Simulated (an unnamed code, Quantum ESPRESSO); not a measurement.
# BeCo in the Bh ordering: electron–phonon coupling with Quantum ESPRESSO, part 2 of 6

Each step names its level of theory.

So far. Step 2 (Tight relaxation): The largest force is now zero by symmetry and the largest stress component 0.0050 GPa. Step 3 (Ground state with pw.x): With these potentials, mesh and smearing the cell is at -0.45 GPa. The relaxed cell has a = 2.441, c = 3.525 Å (conventional setting).

The structure was built from a prototype and need not be the compound's stable phase.

## 4. Phonons and couplings with ph.x: Fermi–Dirac smearing of 0.1 eV

Level of this step: DFT PBE, scalar-relativistic, plane waves, GBRV ultrasoft pseudopotentials (Quantum ESPRESSO).

ph.x gives each mode's frequency and linewidth; λ of a mode follows from Gaussian double-delta sums over the k mesh, here at four widths.

ph.in reads:

```
phonons and couplings
 &inputph
    prefix='x',
    outdir='./tmp',
    tr2_ph=1.0d-15,
    fildyn='x.dyn',
    fildvscf='dvscf',
    ldisp=.true.,
    nq1=2,
    nq2=2,
    nq3=2,
    electron_phonon='simple',
    el_ph_ngauss=0,
    el_ph_sigma=0.00734986,
    el_ph_nsigma=4,
    alpha_mix(1)=0.5,
    amass(1)=9.0122,
    amass(2)=58.9332,
 /
```

Launch:

```bash
$ OMP_NUM_THREADS=1 mpirun -n 4 ph.x -nk 4 -in ph.in > ph.x.log
```

The log of the run:

```text
[banner, memory and clock lines left out]
Program PHONON v.7.5

     ./tmp/x.save/

     IMPORTANT: XC functional enforced from input :
     Exchange-correlation= PBE
                           (   1   4   3   4   0   0   0)
     Any further DFT definition will be discarded
     Please, verify this is what you really want

     G-vector sticks info

     Check: negative core charge=   -0.000028
     Reading collected, re-writing distributed wavefunctions in ./tmp/

     Dynamical matrices for ( 2, 2, 2)  uniform grid of q-points
     (   4 q-points):
       N         xq(1)         xq(2)         xq(3)
       1   0.000000000   0.000000000   0.000000000
       2   0.000000000   0.000000000  -0.346161314
       3   0.000000698  -0.577350269   0.000000000
       4   0.000000698  -0.577350269  -0.346161314

     Number and degeneracy of irreps per q-point
       N         xq(1)         xq(2)         xq(3)   N irreps
Eigenvectors exchange needed    1    3
Eigenvectors exchange needed    3    4
       1   0.000000000   0.000000000   0.000000000       4
        2   2   1   1
       2   0.000000000   0.000000000  -0.346161314       4
        1   1   2   2
       3   0.000000698  -0.577350269   0.000000000       6
     No degeneracy
       4   0.000000698  -0.577350269  -0.346161314       6
     No degeneracy

     Saving dvscf to file. Distribute only q points, not irreducible representations.

     Calculation of q =    0.0000000   0.0000000   0.0000000

     phonons and couplings

     bravais-lattice index     =            0
     lattice parameter (alat)  =       4.6121  a.u.
     unit-cell volume          =     122.7210 (a.u.)^3
     number of atoms/cell      =            2
     number of atomic types    =            2
     kinetic-energy cut-off    =      52.0000  Ry
     charge density cut-off    =     416.0000  Ry
     convergence threshold     =      1.0E-15
     beta                      =       0.5000
     number of iterations used =            4
     Exchange-correlation= PBE
                           (   1   4   3   4   0   0   0)

     celldm(1)=    4.61210  celldm(2)=    0.00000  celldm(3)=    0.00000
     celldm(4)=    0.00000  celldm(5)=    0.00000  celldm(6)=    0.00000

     crystal axes: (cart. coord. in units of alat)
               a(1) = (  1.0000  0.0000  0.0000 )
               a(2) = ( -0.5000  0.8660  0.0000 )
               a(3) = (  0.0000  0.0000  1.4444 )

     reciprocal axes: (cart. coord. in units 2 pi/alat)
               b(1) = (  1.0000  0.5774 -0.0000 )
               b(2) = ( -0.0000  1.1547  0.0000 )
               b(3) = (  0.0000 -0.0000  0.6923 )

     Atoms inside the unit cell:

     Cartesian axes

     site n.  atom      mass           positions (alat units)
        1  Be      9.0122   tau(    1) = (   -0.00000    0.57735    0.36110  )
        2  Co     58.9332   tau(    2) = (    0.50000    0.28868    1.08331  )

     Computing dynamical matrix for
                    q = (   0.0000000   0.0000000   0.0000000 )

      7 Sym.Ops. (with q -> -q+G )

     G cutoff =  224.1462  (  17485 G-vectors)     FFT grid: ( 30, 30, 48)
     G cutoff =  112.0731  (   6235 G-vectors)  smooth grid: ( 24, 24, 32)

     number of k points=   144  Fermi-Dirac smearing, width (Ry)=  0.0073

     PseudoPot. # 1 for Be read from file:
     ./pseudo/Be.upf
     Pseudo is Ultrasoft, Zval =  4.0
     Using radial grid of  769 points,  6 beta functions with:
                l(1) =   0
                l(2) =   0
                l(3) =   0
                l(4) =   1
                l(5) =   1
                l(6) =   2
     Q(r) pseudized with 10 coefficients,  rinner =    1.000   1.000   1.000
                                                       1.000   1.000

     PseudoPot. # 2 for Co read from file:
     ./pseudo/Co.upf
     Pseudo is Ultrasoft + core correction, Zval = 17.0
     Using radial grid of  863 points,  6 beta functions with:
                l(1) =   0
                l(2) =   0
                l(3) =   1
                l(4) =   1
                l(5) =   2
                l(6) =   2
     Q(r) pseudized with  8 coefficients,  rinner =    1.200   1.200   1.200
                                                       1.200   1.200

     Mode symmetry, C_3h (-6)   point group:

     Atomic displacements:
     There are    4 irreducible representations

     Representation     1      2 modes -  To be done

     Representation     2      2 modes -  To be done

     Representation     3      1 modes -  To be done

     Representation     4      1 modes -  To be done

     Alpha used in Ewald sum =   2.8000

     Representation #   1 modes #   1   2

     Self-consistent Calculation

     Pert. #  1: Fermi energy shift (Ry) =     5.7824E-19     0.0000E+00
     Pert. #  2: Fermi energy shift (Ry) =     2.8912E-19     0.0000E+00

      thresh= 1.000E-02 alpha_mix =  0.500 |ddv_scf|^2 =  1.378E-05

     Pert. #  1: Fermi energy shift (Ry) =     5.7824E-19     0.0000E+00
     Pert. #  2: Fermi energy shift (Ry) =    -2.8912E-19     0.0000E+00

      thresh= 3.712E-04 alpha_mix =  0.500 |ddv_scf|^2 =  1.108E-06

     Pert. #  1: Fermi energy shift (Ry) =     2.1684E-19     0.0000E+00
     Pert. #  2: Fermi energy shift (Ry) =     2.1684E-19     0.0000E+00

      thresh= 1.053E-04 alpha_mix =  0.500 |ddv_scf|^2 =  1.165E-09

     Pert. #  1: Fermi energy shift (Ry) =     2.1684E-19     0.0000E+00
     Pert. #  2: Fermi energy shift (Ry) =     1.4456E-19     0.0000E+00

      thresh= 3.414E-06 alpha_mix =  0.500 |ddv_scf|^2 =  4.013E-11

     Pert. #  1: Fermi energy shift (Ry) =     2.1684E-19     0.0000E+00
     Pert. #  2: Fermi energy shift (Ry) =     1.0842E-19     0.0000E+00

      thresh= 6.335E-07 alpha_mix =  0.500 |ddv_scf|^2 =  2.301E-12

     Pert. #  1: Fermi energy shift (Ry) =     2.8912E-19     0.0000E+00
     Pert. #  2: Fermi energy shift (Ry) =     2.5298E-19     0.0000E+00

      thresh= 1.517E-07 alpha_mix =  0.500 |ddv_scf|^2 =  6.176E-14

     Pert. #  1: Fermi energy shift (Ry) =     2.8912E-19     0.0000E+00
     Pert. #  2: Fermi energy shift (Ry) =     0.0000E+00     0.0000E+00

      thresh= 2.485E-08 alpha_mix =  0.500 |ddv_scf|^2 =  6.698E-15

     Pert. #  1: Fermi energy shift (Ry) =     3.6140E-19     0.0000E+00
     Pert. #  2: Fermi energy shift (Ry) =    -2.1684E-19     0.0000E+00

      thresh= 8.184E-09 alpha_mix =  0.500 |ddv_scf|^2 =  2.181E-17

     End of self-consistent calculation

     Convergence has been achieved

     Representation #   2 modes #   3   4

     Self-consistent Calculation

[...]
thresh= 1.000E-02 alpha_mix =  0.500 |ddv_scf|^2 =  3.290E-07

[...]
1.200   1.200

     atomic species   valence    mass     pseudopotential
     Be                4.00     9.01220     Be( 1.00)
     Co               17.00    58.93320     Co( 1.00)

     Starting magnetic structure
     atomic species   magnetization
     Be             -0.003
     Co              0.008

      6 Sym. Ops. (no inversion) found

   Cartesian axes

     site n.     atom                  positions (alat units)
         1        Be     tau(   1) = (  -0.0000007   0.5773503   0.3611033  )
         2        Co     tau(   2) = (   0.4999997   0.2886757   1.0833100  )

     number of k points=   416  Fermi-Dirac smearing, width (Ry)=  0.0073

     Number of k-points >= 100: set verbosity='high' to print them.

     Dense  grid:    17485 G-vectors     FFT dimensions: (  30,  30,  48)

     Smooth grid:     6235 G-vectors     FFT dimensions: (  24,  24,  32)

     Check: negative core charge=   -0.000028

     The potential is recalculated from file :
     ./tmp/_ph0/x.q_4/x.save/charge-density

     Starting wfcs are   18 atomic +    2 random wfcs

     Band Structure Calculation
     Davidson diagonalization with overlap

     ethr =  4.76E-11,  avg # of iterations = 11.7

     End of band structure calculation

     Number of k-points >= 100: set verbosity='high' to print the bands.

     the Fermi energy is    14.3184 ev

     Writing config to output data dir ./tmp/_ph0/x.q_4/x.save/ :
     XML data file

     phonons and couplings

     bravais-lattice index     =            0
     lattice parameter (alat)  =       4.6121  a.u.
     unit-cell volume          =     122.7210 (a.u.)^3
     number of atoms/cell      =            2
     number of atomic types    =            2
     kinetic-energy cut-off    =      52.0000  Ry
     charge density cut-off    =     416.0000  Ry
     convergence threshold     =      1.0E-15
     beta                      =       0.5000
     number of iterations used =            4
     Exchange-correlation= PBE
                           (   1   4   3   4   0   0   0)

     celldm(1)=    4.61210  celldm(2)=    0.00000  celldm(3)=    0.00000
     celldm(4)=    0.00000  celldm(5)=    0.00000  celldm(6)=    0.00000

     crystal axes: (cart. coord. in units of alat)
               a(1) = (  1.0000  0.0000  0.0000 )
               a(2) = ( -0.5000  0.8660  0.0000 )
               a(3) = (  0.0000  0.0000  1.4444 )

     reciprocal axes: (cart. coord. in units 2 pi/alat)
               b(1) = (  1.0000  0.5774 -0.0000 )
               b(2) = ( -0.0000  1.1547  0.0000 )
               b(3) = (  0.0000 -0.0000  0.6923 )

     Atoms inside the unit cell:

     Cartesian axes

     site n.  atom      mass           positions (alat units)
        1  Be      9.0122   tau(    1) = (   -0.00000    0.57735    0.36110  )
        2  Co     58.9332   tau(    2) = (    0.50000    0.28868    1.08331  )

     Computing dynamical matrix for
                    q = (   0.0000007  -0.5773503  -0.3461613 )

      3 Sym.Ops. (with q -> -q+G )

     G cutoff =  224.1462  (  17485 G-vectors)     FFT grid: ( 30, 30, 48)
     G cutoff =  112.0731  (   6235 G-vectors)  smooth grid: ( 24, 24, 32)

     number of k points=   832  Fermi-Dirac smearing, width (Ry)=  0.0073

     PseudoPot. # 1 for Be read from file:
     ./pseudo/Be.upf
     Pseudo is Ultrasoft, Zval =  4.0
     Using radial grid of  769 points,  6 beta functions with:
[...]
l(5) =   1
                l(6) =   2
     Q(r) pseudized with 10 coefficients,  rinner =    1.000   1.000   1.000
                                                       1.000   1.000

     PseudoPot. # 2 for Co read from file:
     ./pseudo/Co.upf
     Pseudo is Ultrasoft + core correction, Zval = 17.0
     Using radial grid of  863 points,  6 beta functions with:
                l(1) =   0
                l(2) =   0
                l(3) =   1
                l(4) =   1
                l(5) =   2
                l(6) =   2
     Q(r) pseudized with  8 coefficients,  rinner =    1.200   1.200   1.200
                                                       1.200   1.200

     Atomic displacements:
     There are    6 irreducible representations

     Representation     1      1 modes -  To be done

     Representation     2      1 modes -  To be done

     Representation     3      1 modes -  To be done

     Representation     4      1 modes -  To be done

     Representation     5      1 modes -  To be done

     Representation     6      1 modes -  To be done

     Alpha used in Ewald sum =   2.8000

     Representation #   1 mode #   1

     Self-consistent Calculation

[...]
End of self-consistent calculation

     Convergence has been achieved

     Representation #   2 mode #   2

     Self-consistent Calculation

[...]
End of self-consistent calculation

     Convergence has been achieved

     Representation #   3 mode #   3

     Self-consistent Calculation

[...]
End of self-consistent calculation

     Convergence has been achieved

     Representation #   4 mode #   4

     Self-consistent Calculation

[...]
End of self-consistent calculation

     Convergence has been achieved

     Representation #   5 mode #   5

     Self-consistent Calculation

[...]
End of self-consistent calculation

     Convergence has been achieved

     Representation #   6 mode #   6

     Self-consistent Calculation

[...]
thresh= 1.416E-04 alpha_mix =  0.500 |ddv_scf|^2 =  1.092E-04

      thresh= 1.045E-03 alpha_mix =  0.500 |ddv_scf|^2 =  1.247E-07

      thresh= 3.531E-05 alpha_mix =  0.500 |ddv_scf|^2 =  3.014E-10

      thresh= 1.736E-06 alpha_mix =  0.500 |ddv_scf|^2 =  1.735E-10

      thresh= 1.317E-06 alpha_mix =  0.500 |ddv_scf|^2 =  6.768E-12

      thresh= 2.601E-07 alpha_mix =  0.500 |ddv_scf|^2 =  7.876E-15

      thresh= 8.875E-09 alpha_mix =  0.500 |ddv_scf|^2 =  7.717E-15

      thresh= 8.784E-09 alpha_mix =  0.500 |ddv_scf|^2 =  7.612E-17

     End of self-consistent calculation

     Convergence has been achieved

     Number of q in the star =    3
     List of q in the star:
          1   0.000000698  -0.577350269  -0.346161314
          2  -0.500000349   0.288674530  -0.346161314
          3   0.499999651   0.288675739  -0.346161314

     Diagonalizing the dynamical matrix

     q = (    0.000000698  -0.577350269  -0.346161314 )

 **************************************************************************
     freq (    1) =       5.824717 [THz] =     194.291634 [cm-1]
     freq (    2) =       6.938659 [THz] =     231.448764 [cm-1]
     freq (    3) =       7.095808 [THz] =     236.690665 [cm-1]
     freq (    4) =      11.586846 [THz] =     386.495590 [cm-1]
     freq (    5) =      13.642686 [THz] =     455.071017 [cm-1]
     freq (    6) =      17.183900 [THz] =     573.193199 [cm-1]
 **************************************************************************

     Gaussian Broadening:   0.007 Ry, ngauss=   0
     DOS =  8.737586 states/spin/Ry/Unit Cell at Ef= 14.247315 eV
     double delta at Ef = 59.661668
[...]
Gaussian Broadening:   0.015 Ry, ngauss=   0
     DOS =  8.017556 states/spin/Ry/Unit Cell at Ef= 14.296843 eV
     double delta at Ef = 71.866896
[...]
Gaussian Broadening:   0.022 Ry, ngauss=   0
     DOS =  8.959016 states/spin/Ry/Unit Cell at Ef= 14.339586 eV
     double delta at Ef =117.158593
[...]
lambda(    5)=  0.0026   gamma=    4.07 GHz
     lambda(    6)=  0.0043   gamma=   10.92 GHz

     Gaussian Broadening:   0.029 Ry, ngauss=   0
     DOS = 10.239370 states/spin/Ry/Unit Cell at Ef= 14.367858 eV
     double delta at Ef =172.205371
     lambda(    1)=  0.0329   gamma=   10.91 GHz
     lambda(    2)=  0.0143   gamma=    6.75 GHz
     lambda(    3)=  0.1417   gamma=   69.74 GHz
     lambda(    4)=  0.0021   gamma=    2.71 GHz
     lambda(    5)=  0.0040   gamma=    7.27 GHz
     lambda(    6)=  0.0057   gamma=   16.51 GHz
```

This step gave:

- highest frequency, solved or plainly interpolated: 591.1 cm⁻¹
- omega log against width: 21.16, 22.44, 24.53, 26.02 meV, at widths 0.1 to 0.4 eV

As ph.x prints them, no sum rule imposed; at the zone centre the sum is no linewidth. Double-delta sums:

```tsv
q1	q2	q3	star	mode	omega (meV)	lambda_q, sigma 0.1 eV	lambda_q, sigma 0.2 eV	lambda_q, sigma 0.3 eV	lambda_q, sigma 0.4 eV	half width at sigma 0.2 (meV)
0	0	0	1	1	0.6553	0	0	0	0	4.14e-5
0	0	0	1	2	0.6553	0	0	0	0	4.14e-5
0	0	0	1	3	1.68	0	0	0	0	0
0	0	0	1	4	40.82	0.2404	0.0851	0.0486	0.0334	0.2625
0	0	0	1	5	40.82	0.2404	0.0851	0.0486	0.0334	0.2625
0	0	0	1	6	69.56	0	5.00e-4	0.004	0.0094	0.004136
0	0	0.5	1	1	16.46	0.0397	0.0182	0.0135	0.0135	0.009098
0	0	0.5	1	2	16.46	0.0397	0.0182	0.0135	0.0135	0.009098
0	0	0.5	1	3	28.51	0.0043	0.0021	0.0043	0.0075	0.003184
0	0	0.5	1	4	38.52	0.0082	0.0061	0.0055	0.0059	0.01667
0	0	0.5	1	5	38.52	0.0082	0.0061	0.0055	0.0059	0.01667
0	0	0.5	1	6	73.29	0.142	0.0749	0.0508	0.0436	0.7448
0	0.5	0	3	1	16.38	3.695	0.8885	0.4184	0.3158	0.4411
0	0.5	0	3	2	27.11	0.002	0.0077	0.0151	0.0239	0.01046
0	0.5	0	3	3	35.28	0.1486	0.0602	0.0798	0.1053	0.1388
0	0.5	0	3	4	45.64	0.1264	0.032	0.0173	0.015	0.1235
0	0.5	0	3	5	56.37	0.6907	0.1698	0.0914	0.0803	0.9987
0	0.5	0	3	6	70.8	0.0027	0.0019	0.0026	0.0038	0.01754
0	0.5	0.5	3	1	24.09	0.0047	0.0125	0.0233	0.0329	0.0134
0	0.5	0.5	3	2	28.7	0.0084	0.0094	0.01	0.0143	0.01435
0	0.5	0.5	3	3	29.35	0.0961	0.1256	0.1309	0.1417	0.2003
0	0.5	0.5	3	4	47.92	3.00e-4	4.00e-4	0.0012	0.0021	0.001737
0	0.5	0.5	3	5	56.42	2.00e-4	6.00e-4	0.0026	0.004	0.003763
0	0.5	0.5	3	6	71.07	0.0017	0.0033	0.0043	0.0057	0.03106
```

Mean over the q mesh without its centre; few wavevectors enter, so none of the widths can be taken as converged. Table of coupling constant λ, lambda by Gaussian width:

```tsv
Gaussian width (eV)	coupling constant λ, lambda
0.100	2.08
0.200	0.580
0.300	0.355
0.400	0.332
```

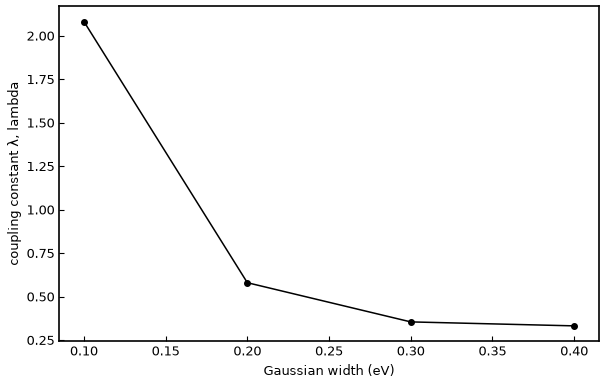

Coupling constant λ, lambda, plotted against Gaussian width.

λ runs from 2.08 at 0.1 eV to 0.332 at 0.4 eV.

(Part 2 of 6 ends here.)

[Logs are printed without paths, hosts, clocks, repeated set-up lines and the standing remarks that a program may print on its own settings, such as how far it seeks lower states.]

[Hosts, paths, dates, database ids (printed as entryN), source tags and the programs' standing remarks are cut or masked in the printed files.]
